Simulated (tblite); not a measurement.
## C$_{10}$H$_{6}$: molecular dynamics (part 1 of 3)

The run: molecular dynamics of C$_{10}$H$_{6}$ (1,2-diethynylbenzene). Method and program: GFN2-xTB Langevin dynamics, gas phase (tblite 0.8.0).

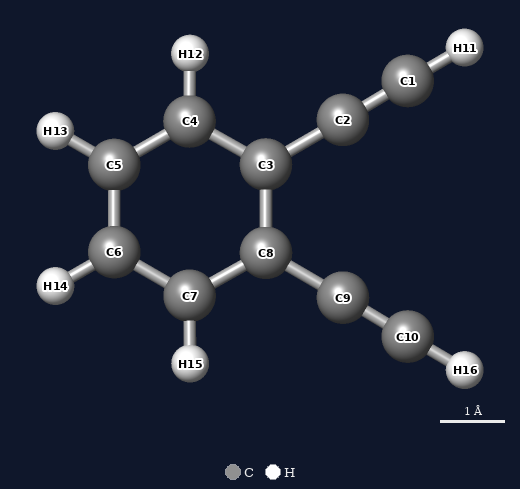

The structure as given in the input (ball-and-stick view, seen at a tilt; atoms are numbered from 1 in the order of the input).

## Input
```
{"job": {"kind": "md", "xc": "GFN2-xTB", "basis": "xTB", "temperature": 600, "steps": 2000, "every": 50}, "charge": 0, "multiplicity": 1}
C     -2.624063     1.685363    -0.623717
C     -1.579683     1.194686    -0.292406
C     -0.342316     0.635884     0.104308
C      0.544385     1.374616     0.884255
C      1.754818     0.831031     1.270838
C      2.095557    -0.457362     0.884409
C      1.226994    -1.202567     0.109558
C      0.003456    -0.668820    -0.288177
C     -0.882543    -1.433226    -1.083120
C     -1.623410    -2.094091    -1.758191
H     -3.538820     2.105802    -0.917819
H      0.271499     2.376607     1.182109
H      2.435958     1.412488     1.874778
H      3.041826    -0.881062     1.187341
H      1.485449    -2.205761    -0.197441
H     -2.276704    -2.664646    -2.348136
```

The first line tells a small driver script what to run in tblite; the rest is the geometry in Å.

Machine: 1 CPU thread, shared host.

Command:
```bash
OMP_NUM_THREADS=1 python <driver script> task.json out
```

## Output
```
t/fs     T/K      E/eV
    0.0   487.9   -661.65859
   25.0   321.0   -661.28761
   50.0   318.6   -660.97642
   75.0   308.2   -661.04816
  100.0   409.0   -660.89208
  125.0   374.4   -660.78073
  150.0   413.0   -661.06446
  175.0   475.7   -660.82142
  200.0   473.0   -660.66904
  225.0   502.4   -660.97925
  250.0   470.7   -660.88021
  275.0   498.4   -660.72136
  300.0   750.4   -660.90824
  325.0   482.0   -660.39567
  350.0   672.5   -660.71230
  375.0   574.1   -660.48936
  400.0   514.2   -660.78504
  425.0   677.7   -660.97555
  450.0   537.2   -660.57393
  475.0   653.7   -660.58589
  500.0   567.9   -660.62946
  525.0   724.6   -660.97877
  550.0   558.9   -660.49714
  575.0   591.2   -660.58736
  600.0   704.3   -660.46395
  625.0   691.0   -660.45483
  650.0   541.8   -660.38902
  675.0   581.2   -660.67469
  700.0   590.6   -660.70776
  725.0   539.5   -660.74283
  750.0   427.7   -660.57736
  775.0   467.5   -660.75114
  800.0   532.9   -660.93520
  825.0   514.6   -660.92687
  850.0   380.4   -661.01302
  875.0   425.4   -660.74573
  900.0   503.8   -660.90455
  925.0   558.6   -660.67226
  950.0   454.3   -660.57139
  975.0   441.3   -660.75186
 1000.0   328.1   -660.80229
```

## Trajectory as extended XYZ (Å, eV, eV/Å), 41 frames, from step=0 to step=40
```
16
Properties=species:S:1:pos:R:3:forces:R:3 step=0 time_fs=0.0 energy=-661.65859 temperature=487.9
C    -2.6241    1.6854   -0.6237   -0.0025  -0.0038  -0.0028
C    -1.5797    1.1947   -0.2924    0.0004   0.0036  -0.0030
C    -0.3423    0.6359    0.1043    0.0014  -0.0031  -0.0014
C     0.5444    1.3746    0.8843   -0.0006  -0.0020   0.0043
C     1.7548    0.8310    1.2708    0.0023  -0.0050   0.0010
C     2.0956   -0.4574    0.8844    0.0023  -0.0003  -0.0050
C     1.2270   -1.2026    0.1096    0.0003  -0.0022   0.0012
C     0.0035   -0.6688   -0.2882    0.0023  -0.0012  -0.0066
C    -0.8825   -1.4332   -1.0831   -0.0049   0.0043   0.0018
C    -1.6234   -2.0941   -1.7582   -0.0046   0.0024  -0.0009
H    -3.5388    2.1058   -0.9178   -0.0024   0.0022   0.0028
H     0.2715    2.3766    1.1821    0.0002   0.0045  -0.0011
H     2.4360    1.4125    1.8748   -0.0014  -0.0052   0.0002
H     3.0418   -0.8811    1.1873   -0.0002   0.0068   0.0026
H     1.4854   -2.2058   -0.1974    0.0031  -0.0003   0.0046
H    -2.2767   -2.6646   -2.3481    0.0045  -0.0006   0.0023
16
Properties=species:S:1:pos:R:3:forces:R:3 step=1 time_fs=25.0 energy=-661.28761 temperature=321.0
C    -2.6551    1.6362   -0.5877   -0.9475   0.2476  -0.2884
C    -1.5956    1.1502   -0.3350    0.6889  -0.2284   0.3824
C    -0.3672    0.6126    0.0795    1.0635  -0.4501   0.2248
C     0.5471    1.2992    0.8970   -2.0642   0.6926  -0.1455
C     1.7447    0.7835    1.2321    1.0759  -1.0101   0.6362
C     2.0747   -0.5137    0.8523   -0.4627   0.6754   0.3496
C     1.1629   -1.2653    0.1557    1.2329   0.4132  -0.7378
C     0.0254   -0.6859   -0.3284   -1.4858   0.8736  -0.4787
C    -0.8238   -1.3881   -1.2102   -1.9413  -1.7453  -0.6409
C    -1.6626   -2.1250   -1.7141    1.2855   1.3702   0.5343
H    -3.6161    1.9555   -0.8618    0.0386   0.1235  -0.0126
H     0.2327    2.2166    1.3719   -0.0293   0.3278  -0.3416
H     2.3951    1.3431    1.8791    0.2652   0.1135  -0.0057
H     2.9917   -0.9347    1.1461    0.9494  -0.4015   0.2717
H     1.5048   -2.1504   -0.3117   -0.0138  -1.1114   0.0724
H    -2.3916   -2.6279   -2.2956    0.3445   0.1095   0.1798
16
Properties=species:S:1:pos:R:3:forces:R:3 step=2 time_fs=50.0 energy=-660.97642 temperature=318.6
C    -2.7577    1.6792   -0.4598    0.2645   0.0920  -0.0163
C    -1.7458    1.0680   -0.2352    0.1390   0.3908   0.0427
C    -0.4759    0.5522    0.0942    1.7984  -0.0071   0.7905
C     0.4205    1.2567    0.9694    0.3464   0.3473  -0.8140
C     1.6664    0.7559    1.3136    0.0875   0.3714   0.0505
C     1.9817   -0.5561    0.9284    2.8420   0.7013   2.1570
C     1.2719   -1.2234    0.0348   -3.0952  -1.1956  -1.1010
C     0.0372   -0.6433   -0.4177   -1.4135  -1.7639  -0.3890
C    -0.9159   -1.4611   -1.1814    0.7521   0.2013  -0.1206
C    -1.6701   -2.1123   -1.8699    0.6884   0.2657   0.7784
H    -3.5778    2.2874   -0.7046   -0.1360  -0.2465   0.0170
H     0.2282    2.2910    1.2297   -0.4086  -0.1775   0.1543
H     2.4219    1.3746    1.8699   -1.0911  -0.7391  -0.4007
H     2.8716   -1.0928    1.3714   -0.7858   0.9139  -0.4469
H     1.4449   -2.2992   -0.0662   -0.0360   0.5269  -0.6846
H    -2.3069   -2.8231   -2.3205    0.0480   0.3192  -0.0173
16
Properties=species:S:1:pos:R:3:forces:R:3 step=3 time_fs=75.0 energy=-661.04816 temperature=308.2
C    -2.7488    1.8024   -0.3016   -1.3221  -0.2068  -0.4023
C    -1.8124    1.0877   -0.0946    0.5491  -0.5235  -0.6778
C    -0.5458    0.5138    0.0641    0.9200   2.7386   2.7924
C     0.3224    1.2614    0.9466    0.2397  -0.9096   0.3476
C     1.4926    0.6740    1.4366   -1.3897   0.8783  -0.8868
C     1.8853   -0.5479    0.8847    2.7392   0.9722   1.6018
C     1.1764   -1.1909   -0.0312   -2.3881  -0.2803  -1.2053
C    -0.1296   -0.7022   -0.3197    0.5716  -2.4082  -1.7104
C    -0.9480   -1.4646   -1.2083    0.6565   0.7168   0.8471
C    -1.6578   -2.0979   -1.9257   -0.5461  -0.1741  -0.6480
H    -3.7573    1.9391   -0.5707    0.0628   0.6124   0.2200
H    -0.0072    2.2333    1.3103    0.1075  -0.2800  -0.1763
H     2.0933    1.2175    2.1515    0.0371  -0.1974  -0.0645
H     2.8989   -0.8841    1.1485   -0.4766  -0.1096  -0.0140
H     1.4641   -2.0709   -0.5583    0.3423  -0.4750   0.0490
H    -2.3008   -2.4740   -2.6564   -0.1032  -0.3538  -0.0722
16
Properties=species:S:1:pos:R:3:forces:R:3 step=4 time_fs=100.0 energy=-660.89208 temperature=409.0
C    -2.8005    1.8420   -0.2136    0.6014  -0.1184  -0.1150
C    -1.7850    1.1977   -0.2486   -1.1040   0.2872   0.7648
C    -0.6963    0.5032    0.2459    2.6842   1.0853   0.3712
C     0.1889    1.2551    1.1389   -0.2768  -2.0161  -0.0843
C     1.4237    0.6677    1.5250   -2.4345   0.4299  -0.9393
C     1.8692   -0.4915    0.8923   -1.3827   0.5117   0.1430
C     1.0433   -1.1633    0.0110   -0.4040   0.7299  -0.6098
C    -0.2488   -0.6707   -0.3617    1.0972  -0.8095   0.7797
C    -1.0766   -1.4899   -1.1773   -0.2264  -0.1624  -0.8762
C    -1.7253   -2.1000   -2.0054    0.2915  -1.0065   0.5895
H    -3.4851    2.5902   -0.3538   -1.0297   0.5810  -0.3391
H    -0.2283    2.1421    1.6454    0.4607  -0.5663  -0.5146
H     1.9235    1.0902    2.3514    0.7554   0.4787   0.4211
H     2.7967   -0.8925    1.1917    0.8375  -0.4214   0.0378
H     1.4793   -1.9862   -0.5215   -0.2541  -0.4752  -0.0585
H    -2.1803   -2.9751   -2.4844    0.3842   1.4721   0.4297
16
Properties=species:S:1:pos:R:3:forces:R:3 step=5 time_fs=125.0 energy=-660.78073 temperature=374.4
C    -2.8238    1.9327   -0.3140   -1.8249   0.4653  -0.7442
C    -1.8458    1.2646   -0.1643    0.7267  -0.8142   0.1915
C    -0.6724    0.5875    0.2092    0.3191  -0.7939   1.9647
C    -0.0098    1.0123    1.4162    0.6073  -0.1279  -3.0963
C     1.2928    0.5818    1.6043    0.8157   0.5865   0.1366
C     1.7976   -0.5017    0.8658   -0.0745   1.0514   1.8984
C     0.9447   -1.1677    0.0474    0.0280  -1.5583   0.3266
C    -0.2819   -0.6897   -0.2998   -0.9465   2.0666   0.2023
C    -1.1169   -1.4205   -1.1408    0.0374   0.0541  -0.3407
C    -1.6395   -2.1757   -1.9109   -0.0603   0.4221   0.2030
H    -3.7916    2.2619   -0.6425    0.8216   0.0776   0.3817
H    -0.3577    1.9099    1.8404   -0.3894   0.6429   0.7315
H     1.9444    1.1997    2.2700   -0.5741  -1.0017  -0.3232
H     2.7302   -0.9408    1.1520    0.4605   0.0632  -0.1662
H     1.0970   -2.2096   -0.1299    0.5770  -0.4179  -0.7297
H    -2.3240   -2.5751   -2.5620   -0.5237  -0.7159  -0.6357
16
Properties=species:S:1:pos:R:3:forces:R:3 step=6 time_fs=150.0 energy=-661.06446 temperature=413.0
C    -2.7981    1.9078   -0.5849    0.4774  -0.2521   0.6178
C    -1.9641    1.2639    0.0063    0.7766  -0.8117  -0.2494
C    -0.8130    0.4831    0.4271    0.6226   0.7755   0.3703
C     0.0231    1.0214    1.4801   -1.7740  -1.1185  -1.7188
C     1.2217    0.4210    1.6978    1.5186   0.1931   1.2136
C     1.7536   -0.6069    0.9006    0.6752   0.8168   1.2772
C     0.9077   -1.2093    0.0176    1.0866   0.0992  -0.3985
C    -0.3325   -0.6803   -0.2496   -1.7685   1.5356   0.2703
C    -1.1330   -1.3676   -1.1905    1.4544   1.5653   1.7705
C    -1.7310   -2.0992   -1.8922   -1.4953  -2.9329  -2.0123
H    -3.5389    2.5731   -0.9155   -0.0661  -0.0870  -0.0626
H    -0.3428    1.8398    2.0717    0.0258   0.0973   0.0384
H     1.8028    0.7914    2.5710   -0.1484  -0.2103  -0.8189
H     2.8327   -0.8603    1.0335   -1.2014  -0.1082  -0.1217
H     1.3119   -1.9855   -0.5917   -0.1458  -0.5906  -0.3356
H    -2.1034   -2.9640   -2.4124   -0.0380   1.0286   0.1597
16
Properties=species:S:1:pos:R:3:forces:R:3 step=7 time_fs=175.0 energy=-660.82142 temperature=475.7
C    -2.6300    1.8239   -0.6662    0.4610  -0.6626   0.8553
C    -1.9501    1.1819    0.1100   -0.8507   0.7676  -1.0277
C    -0.8485    0.4348    0.5590    1.1698   0.5789   0.3862
C     0.0837    0.9619    1.5072   -1.8288   0.3758  -0.4672
C     1.3137    0.3924    1.7504   -2.1138  -0.4532  -0.9612
C     1.6548   -0.7461    1.0410    1.6041   1.0500   0.4877
C     0.8632   -1.0612   -0.0075    0.1913  -2.9370  -1.5286
C    -0.4316   -0.6408   -0.2419   -0.3352   0.2662   0.5931
C    -1.2378   -1.3097   -1.1965   -1.0854  -1.5854  -1.3541
C    -1.8437   -2.1326   -1.8899    1.3161   2.4710   0.9509
H    -3.3049    2.3645   -1.2612   -0.0664   0.0533   0.1495
H    -0.2867    1.8552    2.0439    0.5492  -0.5241  -0.2615
H     1.9014    0.8768    2.4276    1.6212   0.7269   1.7344
H     2.6503   -1.1809    1.2202   -0.6608   0.0303  -0.3296
H     1.1896   -1.8692   -0.6831    0.0143   0.1959   0.3336
H    -2.3604   -2.4041   -2.7725    0.0139  -0.3535   0.4392
16
Properties=species:S:1:pos:R:3:forces:R:3 step=8 time_fs=200.0 energy=-660.66904 temperature=473.0
C    -2.6573    1.6604   -0.6560   -2.3223   1.6298  -2.0873
C    -1.9769    1.0849    0.1175    2.5387  -1.5118   1.1516
C    -0.7638    0.4217    0.5258   -1.2789   0.6576   0.8116
C    -0.0245    0.9196    1.5963    0.1326   0.0993  -0.9161
C     1.2394    0.3760    1.8105   -1.4695   0.3930  -1.2405
C     1.6342   -0.6707    0.9526   -1.9110   0.4427   0.7621
C     0.8319   -1.3605    0.0537   -1.0749   1.8170   0.0952
C    -0.3900   -0.7016   -0.1721   -1.1395  -1.5612  -2.0858
C    -1.3365   -1.2511   -1.1705    2.3036   1.1044   2.3280
C    -1.9843   -1.8965   -1.9276   -0.8077  -1.1783  -0.5475
H    -3.3842    2.1466   -1.2729    0.3352  -0.2404   0.5867
H    -0.4433    1.8246    2.0183    0.4064  -0.1886   0.5454
H     1.8270    0.9259    2.5196    0.6490  -0.5817   0.0883
H     2.5310   -1.0536    1.1773    3.3854  -1.3856   0.5067
H     1.0557   -2.2187   -0.5672    0.4048   0.2056   0.4286
H    -2.5882   -2.6344   -2.3645   -0.1518   0.2983  -0.4270
16
Properties=species:S:1:pos:R:3:forces:R:3 step=9 time_fs=225.0 energy=-660.97925 temperature=502.4
C    -2.8524    1.6056   -0.5736   -0.3552  -0.1445   0.0751
C    -1.9634    1.0059   -0.0350   -0.5803   0.3860   0.4307
C    -0.8599    0.3856    0.5468    1.5137  -0.5115  -0.1457
C    -0.0379    0.8851    1.5903   -1.7611  -0.0403  -1.3985
C     1.2143    0.3836    1.7452    0.5454  -0.0030   2.1167
C     1.6701   -0.7844    1.0852    1.1321   0.7736   1.1000
C     0.8356   -1.4063    0.1987   -1.0998   0.9686  -0.2586
C    -0.3922   -0.7579   -0.1072   -0.6453  -1.9840  -1.0606
C    -1.2812   -1.3926   -1.1032    0.9767   1.2170   0.8147
C    -2.0488   -1.6737   -1.9850    0.4130   0.2709   0.3853
H    -3.7481    1.9567   -0.9875    0.0655   0.2168  -0.1343
H    -0.4971    1.6419    2.2053    0.4224   0.2960   0.0650
H     1.6760    0.8964    2.6507    0.4027  -1.1165  -1.4206
H     2.6960   -1.1472    1.3579   -1.1377   0.1977  -0.4654
H     1.0407   -2.3127   -0.3365    0.3173  -0.1767   0.0646
H    -2.6960   -1.8600   -2.7787   -0.2094  -0.3504  -0.1685
16
Properties=species:S:1:pos:R:3:forces:R:3 step=10 time_fs=250.0 energy=-660.88021 temperature=470.7
C    -3.0364    1.5613   -0.4392    1.7384  -0.6378   0.8734
C    -2.0617    0.9750    0.0211   -1.8237   1.4041  -1.2512
C    -0.8542    0.3544    0.4019   -0.4175  -0.4697   1.2776
C    -0.1052    0.9303    1.4543   -2.1454   0.8292  -0.7399
C     0.9816    0.3194    1.9695    1.4110   0.3637  -0.4872
C     1.4461   -0.7971    1.2461    2.4511   0.3928   1.7009
C     0.7978   -1.3358    0.1831   -0.7433  -0.3111   0.5768
C    -0.4957   -0.9166   -0.1046    0.8278   2.0101  -0.0107
C    -1.2812   -1.3761   -1.1351   -3.9613  -0.9754  -3.8256
C    -2.1890   -1.4746   -1.9863    2.4234  -0.1776   2.2552
H    -3.8150    2.2115   -0.7619    0.2750  -0.5416   0.1891
H    -0.5119    1.8750    1.8290    0.3640  -0.2714   0.0276
H     1.5836    0.9359    2.6699   -0.3237  -1.1862  -0.2135
H     2.4710   -1.1658    1.5482   -1.1836   0.1855  -0.4813
H     1.2060   -2.1373   -0.3622    0.4469  -0.8756  -0.4226
H    -2.9145   -1.7704   -2.7198    0.6609   0.2611   0.5314
16
Properties=species:S:1:pos:R:3:forces:R:3 step=11 time_fs=275.0 energy=-660.72136 temperature=498.4
C    -3.0585    1.6055   -0.2077   -0.2675  -0.3267  -0.2752
C    -2.1664    0.8330    0.0252    1.0688   0.3507   0.3666
C    -0.8954    0.2896    0.4531   -1.5867   1.2181  -1.3599
C    -0.1941    0.9938    1.4351   -0.7628  -1.2857  -0.8447
C     0.8640    0.3708    1.9696    1.6217  -2.7887  -1.1113
C     1.3301   -0.8564    1.3632   -2.1732   2.3571   0.5297
C     0.6674   -1.4400    0.3297    0.7569  -1.7665  -1.6296
C    -0.4436   -0.8314   -0.2553   -0.2441  -0.0306   1.6119
C    -1.3527   -1.3128   -1.2254    4.6017   0.7301   3.4578
C    -2.2375   -1.4640   -1.9546   -4.2834  -1.0269  -4.4397
H    -3.9473    2.0108   -0.5918   -0.0556   0.1491   0.1385
H    -0.5745    1.8732    1.8349   -0.6992   1.2826   0.5241
H     1.3219    0.6794    2.8532    0.8382   0.6677   0.9968
H     2.0605   -1.4119    1.8037    2.0078  -0.9917   1.1771
H     1.0998   -2.4326   -0.0516   -0.8403   1.4581   0.3102
H    -2.8489   -1.6682   -2.8005    0.0176   0.0034   0.5478
16
Properties=species:S:1:pos:R:3:forces:R:3 step=12 time_fs=300.0 energy=-660.90824 temperature=750.4
C    -3.2897    1.5910   -0.1476    0.7329  -0.2052   0.1162
C    -2.2748    0.9618    0.0132    0.5678   0.5651   0.7521
C    -1.0397    0.4200    0.5013   -0.6770  -0.5215   0.2711
C    -0.3021    0.9565    1.5798   -0.5615   0.7168  -1.5867
C     0.8361    0.3179    1.9020    2.6581  -1.8536   2.0220
C     1.2082   -1.0159    1.5442   -0.9634   1.5387  -1.5184
C     0.5239   -1.4906    0.4493   -0.8362  -0.7743  -0.2838
C    -0.6205   -0.8128   -0.0442    1.4750   0.5674   0.6396
C    -1.3196   -1.2096   -1.1702   -1.6999  -1.1352  -1.4124
C    -2.1463   -1.5419   -1.9945    1.1261   0.4451   1.2891
H    -4.1101    2.1986   -0.3366   -0.4926   0.0196  -0.2289
H    -0.3962    1.9739    1.9584   -0.5781  -0.3552  -0.1965
H     1.5150    0.7991    2.6104   -0.2233  -0.0415   0.0421
H     2.0726   -1.6032    1.7852    0.2337   0.5347   0.7657
H     0.8360   -2.4666    0.0327   -0.4710   0.6772   0.0046
H    -2.9158   -1.8374   -2.6158   -0.2903  -0.1780  -0.6757
```

Timing: the tblite run behind this (16 atoms in its input) needed 10 s (wall time) on one thread of AMD EPYC 9R45, with a peak memory of 0.18 GiB. The machine was shared, so the time is rough.
